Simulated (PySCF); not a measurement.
# GaCl4−: NMR shieldings

Wanted: NMR shieldings for GaCl4− (`[Cl][Ga-]([Cl])([Cl])[Cl]`).

Computed with PySCF 2.14.0 and routines of our own; the level stands in each step. Atoms count from 0.

### 1 The system as given

5 atoms, charge -1, multiplicity 1; geometry from: GFN2-xTB.

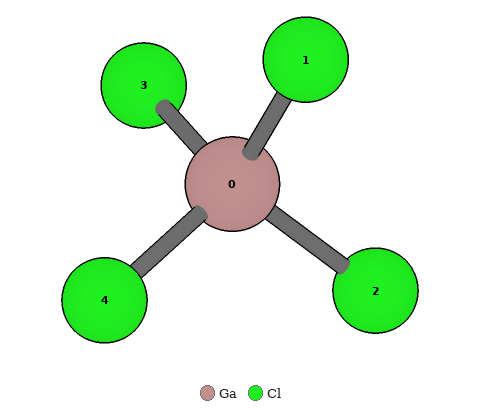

The starting geometry (gallium pink, chlorine green); sticks join atoms by distance alone.

### 2 NMR shieldings: PBE0/pcSseg-1 Ga:us-x2c-TZVPall-2c, spin–orbit

What the job is given:

```
{"job": {"xc": "PBE0", "basis": {"default": "pcSseg-1", "Ga": "us-x2c-TZVPall-2c"}, "rel": "so", "kind": "hnmr"}, "charge": -1, "multiplicity": 1}
Ga     0.000430    -0.000430    -0.000240
Cl     0.010330    -0.016710     2.171130
Cl     2.044070     0.010770    -0.733200
Cl    -1.031040     1.775940    -0.704760
Cl    -1.023790    -1.769570    -0.732920
```

Level: PBE0/pcSseg-1 Ga:us-x2c-TZVPall-2c GIAO NMR shielding, X2C with spin-orbit coupling, screened-nuclear two-electron part, Gaussian nuclei, gas phase.

Command:

```console
$ OMP_NUM_THREADS=1 python heavy_run.py task.json out
```

This one command runs all jobs of the session in turn.

Output:

```text
spin-free SCF
coarse grid: 32680 points
cycle   1  E = -3789.0239221295  dE =  1.841e-01  |g| = 7.760e-01  |ddm| = 2.209e+00
cycle   2  E = -3788.9687309928  dE =  5.519e-02  |g| = 1.120e+00  |ddm| = 1.258e+00
cycle   3  E = -3789.1163938167  dE = -1.477e-01  |g| = 9.280e-02  |ddm| = 6.550e-01
cycle   4  E = -3789.1180835219  dE = -1.690e-03  |g| = 1.969e-02  |ddm| = 1.144e-01
cycle   5  E = -3789.1181274436  dE = -4.392e-05  |g| = 1.446e-03  |ddm| = 1.258e-02
cycle   6  E = -3789.1181278236  dE = -3.800e-07  |g| = 2.662e-04  |ddm| = 1.645e-03
final grid: 60280 points
cycle   7  E = -3789.1181829141  dE = -3.655e-08  |g| = 3.696e-04  |ddm| = 9.765e-04
cycle   8  E = -3789.1181828839  dE =  3.018e-08  |g| = 5.864e-04  |ddm| = 7.604e-04
cycle   9  E = -3789.1181829447  dE = -6.078e-08  |g| = 5.187e-05  |ddm| = 4.058e-04
cycle  10  E = -3789.1181829452  dE = -4.648e-10  |g| = 3.613e-06  |ddm| = 4.119e-05
converged SCF energy = -3789.1181829452
two-component SCF
cycle   1  E = -3789.0862923317  dE = -3.789e+03  |FDS-SDF| = 5.101e+00
cycle   2  E = -3789.1525364749  dE = -6.624e-02  |FDS-SDF| = 6.342e-02
cycle   3  E = -3789.1525916914  dE = -5.522e-05  |FDS-SDF| = 1.780e-03
cycle   4  E = -3789.1525929750  dE = -1.284e-06  |FDS-SDF| = 6.568e-04
cycle   5  E = -3789.1525930701  dE = -9.507e-08  |FDS-SDF| = 5.075e-04
cycle   6  E = -3789.1525931112  dE = -4.116e-08  |FDS-SDF| = 6.626e-05
cycle   7  E = -3789.1525931139  dE = -2.708e-09  |FDS-SDF| = 2.012e-05
converged, E = -3789.1525931139

Field gradients (au) and densities at the nuclei (bohr^-3)
atom        Vxx        Vyy        Vzz        centre      nuclear mean
  0 Ga     0.0003     0.0014    -0.0018      25264.671      25253.107
  1 Cl    -0.9314    -0.9317     1.8631       2816.927       2816.875
  2 Cl    -0.9315    -0.9319     1.8634       2816.927       2816.875
  3 Cl    -0.9310    -0.9318     1.8628       2816.927       2816.875
  4 Cl    -0.9312    -0.9321     1.8633       2816.927       2816.875
without picture change
  0 Ga                          -0.0018                     36252.643

Core orbital energies (eV)
atom   shell        mean    spread
  0 Ga 1s       -10272.640   0.000
  0 Ga 2s        -1278.857   0.000
  0 Ga 3s         -152.735   0.000
  0 Ga 2p1/2     -1130.416   0.000
  0 Ga 2p3/2     -1102.896   0.000
  0 Ga 3p1/2      -104.327   0.000
  0 Ga 3p3/2      -100.654   0.000
  0 Ga 3d3/2       -19.597   0.000
  0 Ga 3d5/2       -19.136   0.104
  1 Cl 1s        -2772.540   0.000
  1 Cl 2s         -256.247   0.000
  1 Cl 3s          -18.200   0.000
  1 Cl 2p1/2      -194.086   0.000
  1 Cl 2p3/2      -192.408   0.087
  2 Cl 1s        -2772.543   0.000
  2 Cl 2s         -256.250   0.000
  2 Cl 3s          -18.203   0.000
  2 Cl 2p1/2      -194.089   0.000
  2 Cl 2p3/2      -192.410   0.087
  3 Cl 1s        -2772.539   0.000
  3 Cl 2s         -256.246   0.000
  3 Cl 3s          -18.199   0.000
  3 Cl 2p1/2      -194.085   0.000
  3 Cl 2p3/2      -192.407   0.087
  4 Cl 1s        -2772.541   0.000
  4 Cl 2s         -256.248   0.000
  4 Cl 3s          -18.200   0.000
  4 Cl 2p1/2      -194.087   0.000
  4 Cl 2p3/2      -192.409   0.087

Shielding tensors (ppm)
atom      isotropic    diamagn.    paramagn.     s11        s22        s33       span
  0 Ga     1724.08     2542.86     -818.78    1723.77    1724.04    1724.43       0.66
  1 Cl      905.20     1124.13     -218.93     840.26     840.28    1035.06     194.80
  2 Cl      905.36     1124.13     -218.77     840.46     840.53    1035.08     194.63
  3 Cl      905.15     1124.13     -218.98     840.15     840.23    1035.06     194.91
  4 Cl      905.29     1124.13     -218.84     840.30     840.42    1035.14     194.84
```

It took 1.9 min on 1 thread of Arm Neoverse V1, shared host; peak memory 1 GiB.

In short:

| quantity | value |
| --- | --- |
| energy from spin-orbit coupling | -0.0344 Eh |

### 3 NMR shieldings: PBE0/pcSseg-1 Ga:us-x2c-TZVPall-2c, spin-free

What the job is given:

```
{"job": {"xc": "PBE0", "basis": {"default": "pcSseg-1", "Ga": "us-x2c-TZVPall-2c"}, "rel": "sf", "kind": "hnmr"}, "charge": -1, "multiplicity": 1}
Ga     0.000430    -0.000430    -0.000240
Cl     0.010330    -0.016710     2.171130
Cl     2.044070     0.010770    -0.733200
Cl    -1.031040     1.775940    -0.704760
Cl    -1.023790    -1.769570    -0.732920
```

Method: PBE0/pcSseg-1 Ga:us-x2c-TZVPall-2c GIAO NMR shielding, spin-free X2C, Gaussian nuclei, gas phase.

Output:

```text
spin-free SCF
coarse grid: 32680 points
cycle   1  E = -3789.0239221295  dE =  1.841e-01  |g| = 7.760e-01  |ddm| = 2.209e+00
cycle   2  E = -3788.9687309928  dE =  5.519e-02  |g| = 1.120e+00  |ddm| = 1.258e+00
cycle   3  E = -3789.1163938167  dE = -1.477e-01  |g| = 9.280e-02  |ddm| = 6.550e-01
cycle   4  E = -3789.1180835219  dE = -1.690e-03  |g| = 1.969e-02  |ddm| = 1.144e-01
cycle   5  E = -3789.1181274436  dE = -4.392e-05  |g| = 1.446e-03  |ddm| = 1.258e-02
cycle   6  E = -3789.1181278236  dE = -3.800e-07  |g| = 2.662e-04  |ddm| = 1.645e-03
final grid: 60280 points
cycle   7  E = -3789.1181829141  dE = -3.655e-08  |g| = 3.696e-04  |ddm| = 9.765e-04
cycle   8  E = -3789.1181828839  dE =  3.018e-08  |g| = 5.864e-04  |ddm| = 7.604e-04
cycle   9  E = -3789.1181829447  dE = -6.078e-08  |g| = 5.187e-05  |ddm| = 4.058e-04
cycle  10  E = -3789.1181829452  dE = -4.648e-10  |g| = 3.613e-06  |ddm| = 4.119e-05
converged SCF energy = -3789.1181829452
check of the scalar solution
cycle   1  E = -3789.1181829452  dE = -3.789e+03  |FDS-SDF| = 3.613e-06
cycle   2  E = -3789.1181829452  dE = -4.547e-12  |FDS-SDF| = 2.867e-06
converged, E = -3789.1181829452

Field gradients (au) and densities at the nuclei (bohr^-3)
atom        Vxx        Vyy        Vzz        centre      nuclear mean
  0 Ga     0.0003     0.0014    -0.0018      25263.618      25252.055
  1 Cl    -0.9315    -0.9317     1.8631       2816.943       2816.891
  2 Cl    -0.9315    -0.9319     1.8634       2816.943       2816.891
  3 Cl    -0.9310    -0.9319     1.8629       2816.943       2816.891
  4 Cl    -0.9312    -0.9321     1.8634       2816.943       2816.891
without picture change
  0 Ga                          -0.0018                     36252.860

Core orbital energies (eV)
atom   shell        mean    spread
  0 Ga 1s       -10272.747   0.000
  0 Ga 2s        -1278.876   0.000
  0 Ga 3s         -152.737   0.000
  0 Ga 2p        -1111.956   0.000
  0 Ga 3p         -101.860   0.000
  0 Ga 3d          -19.319   0.152
  1 Cl 1s        -2772.539   0.000
  1 Cl 2s         -256.247   0.000
  1 Cl 3s          -18.200   0.000
  1 Cl 2p         -192.966   0.134
  2 Cl 1s        -2772.542   0.000
  2 Cl 2s         -256.249   0.000
  2 Cl 3s          -18.203   0.000
  2 Cl 2p         -192.969   0.134
  3 Cl 1s        -2772.538   0.000
  3 Cl 2s         -256.246   0.000
  3 Cl 3s          -18.199   0.000
  3 Cl 2p         -192.965   0.133
  4 Cl 1s        -2772.540   0.000
  4 Cl 2s         -256.248   0.000
  4 Cl 3s          -18.201   0.000
  4 Cl 2p         -192.967   0.133

Shielding tensors (ppm)
atom      isotropic    diamagn.    paramagn.     s11        s22        s33       span
  0 Ga     1492.39     2649.21    -1156.82    1492.07    1492.36    1492.76       0.69
  1 Cl      917.76     1141.76     -223.99     850.90     850.92    1051.46     200.56
  2 Cl      917.92     1141.75     -223.83     851.10     851.18    1051.48     200.38
  3 Cl      917.71     1141.76     -224.05     850.80     850.87    1051.46     200.66
  4 Cl      917.85     1141.75     -223.91     850.94     851.06    1051.54     200.60
```

It took 31 s on 1 thread of Arm Neoverse V1, shared host; peak memory 0.99 GiB.

### 4 NMR shieldings: PBE0/pcSseg-1 Ga:us-x2c-TZVPall-2c in water, spin–orbit

What the job is given:

```
{"job": {"xc": "PBE0", "basis": {"default": "pcSseg-1", "Ga": "us-x2c-TZVPall-2c"}, "rel": "so", "solvent": "water", "kind": "hnmr"}, "charge": -1, "multiplicity": 1}
Ga     0.000430    -0.000430    -0.000240
Cl     0.010330    -0.016710     2.171130
Cl     2.044070     0.010770    -0.733200
Cl    -1.031040     1.775940    -0.704760
Cl    -1.023790    -1.769570    -0.732920
```

Method: PBE0/pcSseg-1 Ga:us-x2c-TZVPall-2c GIAO NMR shielding, X2C with spin-orbit coupling, screened-nuclear two-electron part, Gaussian nuclei, IEF-PCM water.

Output:

```text
spin-free SCF
coarse grid: 32680 points
cycle   1  E = -3789.0956862287  dE =  1.128e-01  |g| = 7.796e-01  |ddm| = 2.207e+00
cycle   2  E = -3789.0467886605  dE =  4.890e-02  |g| = 1.115e+00  |ddm| = 1.268e+00
cycle   3  E = -3789.1904519386  dE = -1.437e-01  |g| = 8.622e-02  |ddm| = 6.352e-01
cycle   4  E = -3789.1917921089  dE = -1.340e-03  |g| = 1.858e-02  |ddm| = 9.923e-02
cycle   5  E = -3789.1918126266  dE = -2.052e-05  |g| = 3.163e-03  |ddm| = 8.719e-03
cycle   6  E = -3789.1918150603  dE = -2.434e-06  |g| = 1.312e-03  |ddm| = 4.755e-03
final grid: 60280 points
cycle   7  E = -3789.1918698812  dE =  1.105e-07  |g| = 1.700e-03  |ddm| = 2.928e-03
cycle   8  E = -3789.1918694831  dE =  3.981e-07  |g| = 2.573e-03  |ddm| = 3.288e-03
cycle   9  E = -3789.1918705177  dE = -1.035e-06  |g| = 2.716e-04  |ddm| = 1.630e-03
cycle  10  E = -3789.1918705314  dE = -1.372e-08  |g| = 8.614e-06  |ddm| = 2.154e-04
cycle  11  E = -3789.1918705314  dE = -9.095e-12  |g| = 1.703e-06  |ddm| = 8.774e-06
converged SCF energy = -3789.1918705314
two-component SCF
cycle   1  E = -3789.1599797534  dE = -3.789e+03  |FDS-SDF| = 5.101e+00
cycle   2  E = -3789.2262244247  dE = -6.624e-02  |FDS-SDF| = 6.342e-02
cycle   3  E = -3789.2262797011  dE = -5.528e-05  |FDS-SDF| = 1.781e-03
cycle   4  E = -3789.2262809889  dE = -1.288e-06  |FDS-SDF| = 6.476e-04
cycle   5  E = -3789.2262810839  dE = -9.507e-08  |FDS-SDF| = 5.003e-04
cycle   6  E = -3789.2262811233  dE = -3.935e-08  |FDS-SDF| = 6.353e-05
cycle   7  E = -3789.2262811259  dE = -2.632e-09  |FDS-SDF| = 1.289e-05
converged, E = -3789.2262811259

Field gradients (au) and densities at the nuclei (bohr^-3)
atom        Vxx        Vyy        Vzz        centre      nuclear mean
  0 Ga     0.0003     0.0016    -0.0019      25264.706      25253.142
  1 Cl    -0.9181    -0.9183     1.8365       2816.938       2816.886
  2 Cl    -0.9181    -0.9189     1.8370       2816.938       2816.887
  3 Cl    -0.9174    -0.9188     1.8362       2816.938       2816.887
  4 Cl    -0.9178    -0.9192     1.8370       2816.938       2816.887
without picture change
  0 Ga                          -0.0020                     36252.694

Core orbital energies (eV)
atom   shell        mean    spread
  0 Ga 1s       -10276.681   0.000
  0 Ga 2s        -1282.900   0.000
  0 Ga 3s         -156.778   0.000
  0 Ga 2p1/2     -1134.459   0.000
  0 Ga 2p3/2     -1106.939   0.000
  0 Ga 3p1/2      -108.370   0.000
  0 Ga 3p3/2      -104.697   0.000
  0 Ga 3d3/2       -23.641   0.000
  0 Ga 3d5/2       -23.181   0.104
  1 Cl 1s        -2776.603   0.000
  1 Cl 2s         -260.310   0.000
  1 Cl 3s          -22.159   0.000
  1 Cl 2p1/2      -198.149   0.000
  1 Cl 2p3/2      -196.471   0.085
  2 Cl 1s        -2776.605   0.000
  2 Cl 2s         -260.313   0.000
  2 Cl 3s          -22.162   0.000
  2 Cl 2p1/2      -198.151   0.000
  2 Cl 2p3/2      -196.473   0.085
  3 Cl 1s        -2776.602   0.000
  3 Cl 2s         -260.310   0.000
  3 Cl 3s          -22.159   0.000
  3 Cl 2p1/2      -198.148   0.000
  3 Cl 2p3/2      -196.470   0.085
  4 Cl 1s        -2776.604   0.000
  4 Cl 2s         -260.311   0.000
  4 Cl 3s          -22.160   0.000
  4 Cl 2p1/2      -198.150   0.000
  4 Cl 2p3/2      -196.471   0.085

Shielding tensors (ppm)
atom      isotropic    diamagn.    paramagn.     s11        s22        s33       span
  0 Ga     1719.58     2543.21     -823.63    1719.23    1719.54    1719.96       0.74
  1 Cl      903.76     1124.07     -220.31     838.59     838.62    1034.08     195.48
  2 Cl      903.89     1124.07     -220.17     838.76     838.84    1034.08     195.32
  3 Cl      903.71     1124.07     -220.36     838.49     838.58    1034.07     195.57
  4 Cl      903.83     1124.07     -220.24     838.60     838.74    1034.14     195.54
```

Wall time 1.8 min (1 thread of Arm Neoverse V1, shared host); peak memory 1.1 GiB.

Key values:

| quantity | value |
| --- | --- |
| energy from spin-orbit coupling | -0.0344 Eh |

(Continued in part 2 of 2.)
